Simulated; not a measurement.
# Phonon sideband, S = 61.2

A model of a colour centre with displaced harmonic modes; the modes are chosen for illustration and stand for no material. The left panel shows four vibrations and how strongly an electronic transition excites each, the right one the spectrum that follows at 4 K. The transition without any vibration lies at 3.144 eV (dashed).

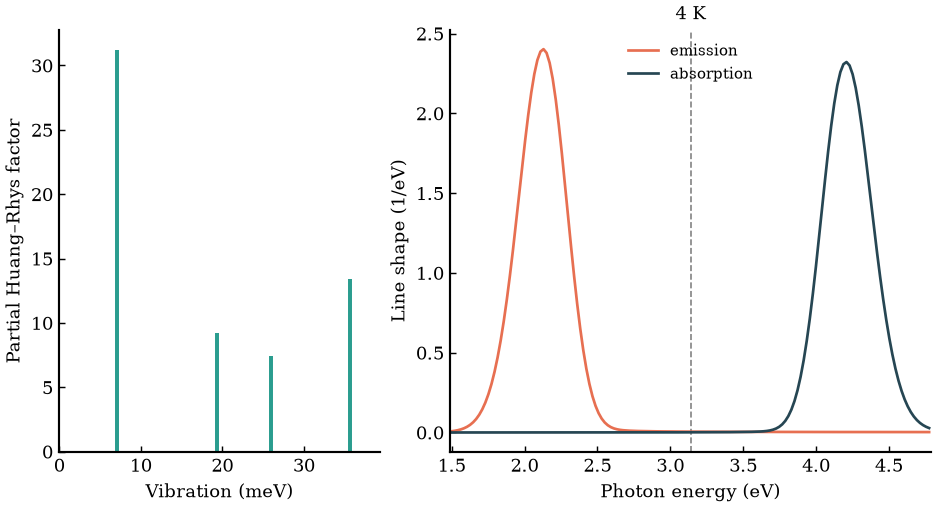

The Huang–Rhys factors add up to 61.24, the mean number of quanta that the transition leaves behind at low temperature. The mode at 35.7 meV carries the largest part of the relaxation energy, which is 1.07 eV in all. At absolute zero the zero-phonon line has a share exp(−61.24) = 2.5 × 10⁻²⁷ of the line shape, before the factor of the photon energy that emission and absorption add, so the spectrum is all sideband. Emission peaks at 2.130 eV and absorption at 4.209 eV, on either side of the zero-phonon line.

Unless a measurement is named, the values are calculated.

Cost of the run (sum-sidebands (post-processing)): 1 s of wall time on 1 thread of Arm Neoverse N1, shared host.
